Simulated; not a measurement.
Consider CH6AlB2Cl (SMILES [BH2][Al]([Cl])[BH]C).

The calculation's input:

```
crystal:
  periodic: [false, false, false]
  atoms:
    - { symbol: B, position_ang: [-0.0213, 2.0028, 1.0196] }
    - { symbol: Al, position_ang: [-0.268, 0.0253, 1.3841] }
    - { symbol: Cl, position_ang: [-0.7226, -0.6812, 3.42] }
    - { symbol: B, position_ang: [0.0146, -1.3154, -0.1643] }
    - { symbol: C, position_ang: [0.0065, -2.87687, 0.08622] }
    - { symbol: H, position_ang: [-0.1859, 2.8429, 1.8861] }
    - { symbol: H, position_ang: [0.1845, 2.4234, -0.0855] }
    - { symbol: H, position_ang: [0.3162, -0.89924, -1.22476] }
    - { symbol: H, position_ang: [-1.03238, -3.08877, 0.46197] }
    - { symbol: H, position_ang: [0.73538, -3.12811, 0.87454] }
    - { symbol: H, position_ang: [0.23132, -3.38158, -0.84068] }
basis:
  gaussian: { orbitals: "6-31G" }
hamiltonian:
  xc: pbe
  dispersion: d4
relax:
  f_tol: 0.015
  max_steps: 40
output:
  orbitals: {}
```

Command:

```sh
dft run input.yaml --threads 1 --pin off --max-ram 2048MiB --backend cpu --events-out ev --progress --plain --runs-dir out
```

The fields are those of the relaxed geometry.

Level of theory: RKS PBE-D4/6-31G.

Predict the electron density and electron localisation function between the atoms.

Al–B (2.13 Å): ρ is about 0.53 e/Å³ halfway; the ELF peaks at about 1 between the atoms, as expected for a shared electron pair.
Al–Cl (2.26 Å): ρ at the midpoint is about 0.47 e/Å³; the ELF peaks at about 0.85 in the valence shell of Cl, 0.8 Å from its nucleus, and is about 0.75 at the midpoint.

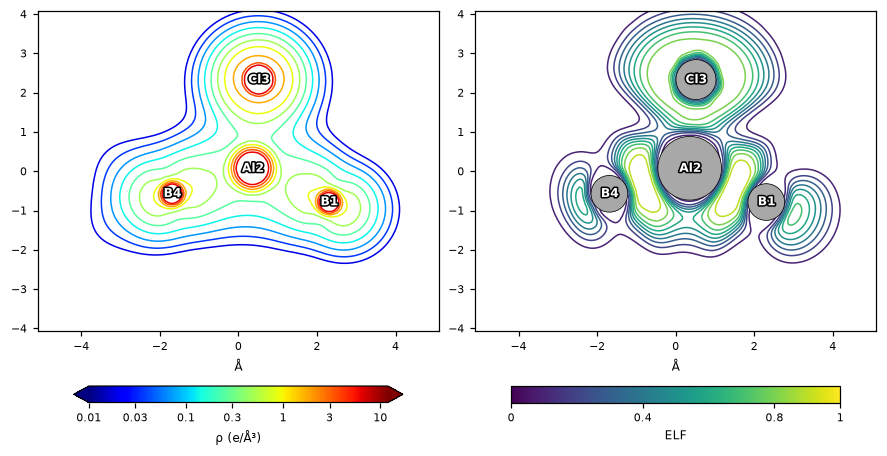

Computed electron density and electron localisation function on the plane of atoms Cl3, Al2 and B4, in this order. Grey discs cover the atomic cores in the ELF map. 

Cost: the PBE-D4/6-31G relaxation behind this (11 atoms in its input) took 2.1 min of wall time on one thread of Arm Neoverse V2. The host was shared, so the time is rough. The program was a development build.
